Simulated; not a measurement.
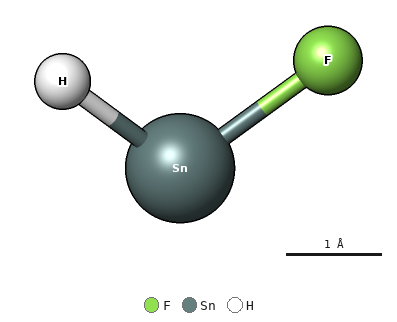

The structure as given in the input (ball-and-stick view, seen at a tilt). Sticks mark near contacts.

Geometry relaxation, with input and output: SnHF

System: SnHF.
Method: B3LYP/def2-SVP, RKS, core potentials def2-SVP.

## Input
```yaml
crystal:
  periodic: [false, false, false]
  atoms:
    - {symbol: F, position_ang: [-1.552600, -0.190000, 0.640700]}
    - {symbol: Sn, position_ang: [0.028300, -0.242200, -0.468300]}
    - {symbol: H, position_ang: [1.184100, -1.054400, 0.524100]}
basis:
  gaussian:
    orbitals: def2-SVP
hamiltonian:
  xc: {name: B3LYP}
relax: {}
```

Run on 1 thread of Intel Xeon @ 2.50GHz (Skylake/Cascade Lake), 32 GiB of memory available, shared host.

Launched with:
```bash
dft run in.yaml --threads 1 --pin off --max-ram 3480MiB --events-out events.jsonl --progress --plain --runs-dir runs
```

## The program's output
```
The last accepted step is kept in runs//last_step.txt (removed where the run ends without a failure and the disk answers)
Functional definition: B3LYP
  name "B3LYP"
  parameter a0 = 0.2
  parameter ax = 0.72
  parameter ac = 0.81
  exchange = (1 - a0 - ax)*slater_x + ax*b88_x + a0*exact_x
  correlation = (1 - ac)*vwn_rpa_c + ac*lyp_c
570 factors; integrals over basis functions are off by at most 2.5e-4 eV
mean field evaluation 1: about -8561.7849 eV, gradient 3.9e1 eV
mean field evaluation 2: about -8532.7545 eV, gradient 1.3e2 eV
mean field evaluation 4: about -8564.4747 eV, gradient 3.0e0 eV
mean field evaluation 8: about -8564.5042 eV, gradient 1.6e-2 eV
mean field -8564.50420968 eV, -314.7397244763 hartree, gradient 2.6e-5 eV, S^2 0.000000; 0 other end points of the search recorded, 0 dependent functions left out
the calculation of the forces begins
reference -8564.50438858 eV, -314.7397310507 hartree; 16, 16 occupied and 29, 29 virtual orbitals, 570 factors
relax step   1: F+E_penalty+E_count = -8564.50420968 eV  Δ(F+E_penalty+E_count) = +0.000e0 eV  max|allowed force component| = 1.672e0 eV/Å  Δτ_max = 0.0000 Å  (24 SCF iters, accepted)
these checks for a lower state are left out or cut short: starts, cluster_reference, orbital_swaps, neighbouring_geometries, increment
570 factors; integrals over basis functions are off by at most 1.9e-4 eV
mean field evaluation 16: about -8564.3474 eV, gradient 1.2e1 eV
mean field -8564.52706156 eV, -314.7405642672 hartree, gradient 1.0e-5 eV, S^2 0.000000; 0 other end points of the search recorded, 0 dependent functions left out
the calculation of the forces begins
reference -8564.52724016 eV, -314.7405708308 hartree; 16, 16 occupied and 29, 29 virtual orbitals, 570 factors
relax step   2: F+E_penalty+E_count = -8564.52706156 eV  Δ(F+E_penalty+E_count) = -2.285e-2 eV  max|allowed force component| = 1.219e0 eV/Å  Δτ_max = 0.1945 Å  (28 SCF iters, accepted)
these checks for a lower state are left out or cut short: starts, cluster_reference, orbital_swaps, neighbouring_geometries, increment
570 factors; integrals over basis functions are off by at most 2.1e-4 eV
mean field -8564.61485997 eV, -314.7437907994 hartree, gradient 5.7e-6 eV, S^2 0.000000; 0 other end points of the search recorded, 0 dependent functions left out
the calculation of the forces begins
reference -8564.61503840 eV, -314.7437973567 hartree; 16, 16 occupied and 29, 29 virtual orbitals, 570 factors
relax step   3: F+E_penalty+E_count = -8564.61485997 eV  Δ(F+E_penalty+E_count) = -8.780e-2 eV  max|allowed force component| = 4.326e-2 eV/Å  Δτ_max = 0.1019 Å  (27 SCF iters, accepted)
these checks for a lower state are left out or cut short: starts, cluster_reference, orbital_swaps, neighbouring_geometries, increment
570 factors; integrals over basis functions are off by at most 2.1e-4 eV
mean field evaluation 32: about -8564.6162 eV, gradient 2.3e-1 eV
mean field -8564.61525083 eV, -314.7438051633 hartree, gradient 6.6e-6 eV, S^2 0.000000; 0 other end points of the search recorded, 0 dependent functions left out
the calculation of the forces begins
reference -8564.61542919 eV, -314.7438117180 hartree; 16, 16 occupied and 29, 29 virtual orbitals, 570 factors
relax step   4: F+E_penalty+E_count = -8564.61525083 eV  Δ(F+E_penalty+E_count) = -3.909e-4 eV  max|allowed force component| = 2.107e-2 eV/Å  Δτ_max = 0.0075 Å  (23 SCF iters, accepted)
these checks for a lower state are left out or cut short: starts, cluster_reference, orbital_swaps, neighbouring_geometries, increment
570 factors; integrals over basis functions are off by at most 2.1e-4 eV
mean field -8564.61527156 eV, -314.7438059250 hartree, gradient 3.2e-5 eV, S^2 0.000000; 0 other end points of the search recorded, 0 dependent functions left out
the calculation of the forces begins
reference -8564.61544990 eV, -314.7438124790 hartree; 16, 16 occupied and 29, 29 virtual orbitals, 570 factors
relax step   5: F+E_penalty+E_count = -8564.61527156 eV  Δ(F+E_penalty+E_count) = -2.073e-5 eV  max|allowed force component| = 6.279e-3 eV/Å  Δτ_max = 0.0017 Å  (18 SCF iters, accepted)
```

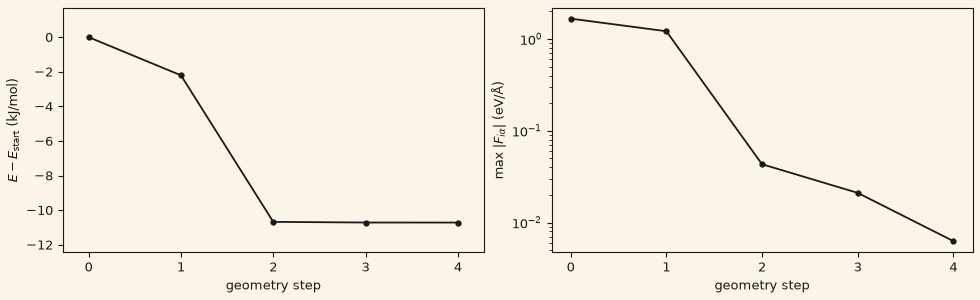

Progress of the relaxation, step by step (the first geometry is step 0 here and step 1 in the log).

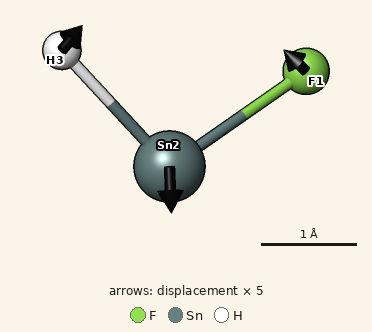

The starting structure with the displacements as black arrows, magnified 5 times (ball-and-stick view, seen at a tilt). The two geometries are laid on each other by the best rigid fit. The largest move after the best rigid fit is that of Sn2, 0.10 Å. Largest moves by element: Sn 0.10 Å, H 0.07 Å, F 0.07 Å. Among the contacts that change: Sn2–H3 1.726 → 1.806 Å, F1–Sn2 1.932 → 1.969 Å. Among the angles that change: F1–Sn2–H3 103.3° → 94.3°. After 4 geometry steps the energy has fallen by 10.7 kJ/mol. Largest force component: 1.7 eV/Å at the start, 0.0063 eV/Å at the end. (Atoms are counted from 1 in the order of the input.)

```
570 factors; integrals over basis functions are off by at most 2.1e-4 eV
mean field -8564.61527156 eV, -314.7438059250 hartree, gradient 3.2e-5 eV, S^2 0.000000; 1 other end points of the search recorded, 0 dependent functions left out
the calculation of the forces begins
reference -8564.61544990 eV, -314.7438124790 hartree; 16, 16 occupied and 29, 29 virtual orbitals, 570 factors
Total energy: -8564.61544990 eV, -314.7438124790 hartree
Atom 0 at    -1.503260    -0.222281     0.677494 Å, force     0.006279     0.000135    -0.005203 eV/Å
Atom 1 at     0.028272    -0.202633    -0.560453 Å, force    -0.005685    -0.000671     0.005989 eV/Å
Atom 2 at     1.134788    -1.061686     0.579459 Å, force    -0.000594     0.000536    -0.000786 eV/Å
Dipole moment:     0.358543     0.065720    -0.432199 e Å
```

## Trajectory as extended XYZ (Å, eV, eV/Å), 5 frames, from step=1 to step=5
```
3
Properties=species:S:1:pos:R:3:forces:R:3 step=1 energy=-8564.50421
F    -1.5526   -0.1900    0.6407   -0.5578  -0.1508   0.7855
Sn    0.0283   -0.2422   -0.4683    0.1529   0.6668  -1.6724
H     1.1841   -1.0544    0.5241    0.4049  -0.5160   0.8869
3
Properties=species:S:1:pos:R:3:forces:R:3 step=2 energy=-8564.52706
F    -1.4278   -0.2612    0.7095    0.0739   0.2020  -0.5280
Sn    0.0281   -0.1654   -0.6470   -0.0396  -0.5099   1.2187
H     1.0595   -1.0600    0.6340   -0.0343   0.3079  -0.6907
3
Properties=species:S:1:pos:R:3:forces:R:3 step=3 energy=-8564.61486
F    -1.5112   -0.2188    0.6755    0.0433  -0.0139  -0.0014
Sn    0.0279   -0.2049   -0.5549   -0.0276   0.0215  -0.0286
H     1.1431   -1.0629    0.5759   -0.0157  -0.0076   0.0299
3
Properties=species:S:1:pos:R:3:forces:R:3 step=4 energy=-8564.61525
F    -1.5048   -0.2217    0.6774    0.0211  -0.0017  -0.0125
Sn    0.0282   -0.2028   -0.5599   -0.0142  -0.0009   0.0133
H     1.1364   -1.0621    0.5791   -0.0068   0.0026  -0.0008
3
Properties=species:S:1:pos:R:3:forces:R:3 step=5 energy=-8564.61527
F    -1.5033   -0.2223    0.6775    0.0063   0.0001  -0.0052
Sn    0.0283   -0.2026   -0.5605   -0.0057  -0.0007   0.0060
H     1.1348   -1.0617    0.5795   -0.0006   0.0005  -0.0008
```

## Summary

| quantity | value |
| --- | --- |
| outcome | converged |
| total energy | −314.743812 hartree |
| basis functions | 45 |
| largest force | 0.008 eV/Å |
| SCF solution under orbital rotations | stable |
| dipole moment | 2.72 D |
| wall time | 8.7 s |
| peak memory | 0.12 GiB |
